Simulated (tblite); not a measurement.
```xyz
7
charge 1, multiplicity 1
N     0.8164    0.0629   -0.3022
N    -0.5725    0.0153    0.0259
H     1.3251    0.7300    0.2708
H     1.2584   -0.8498   -0.2419
H    -0.9722    0.9587   -0.1304
H    -0.8134   -0.2880    0.9940
H    -1.0386   -0.6241   -0.6434
```

What structure does this define?

It has 7 atoms: 2 nitrogen and 5 hydrogen (N₂H₅⁺). Its SMILES string is `N[NH3+]`. It has no ring. This geometry has Cs symmetry. Coordination: 1 N trigonal pyramidal; 1 N tetrahedral.

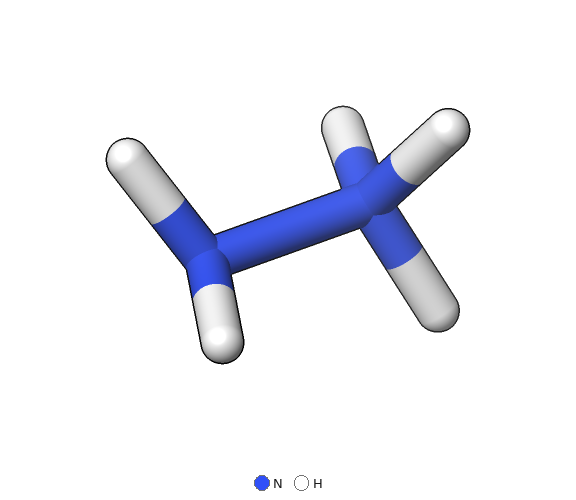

Source: calculation with tblite.

Cost: the GFN2-xTB harmonic vibrations run behind this (7 atoms in its input) took 0.04 s on one thread of Arm Neoverse V2, with a peak memory of 0.18 GiB. The host was shared with other jobs.
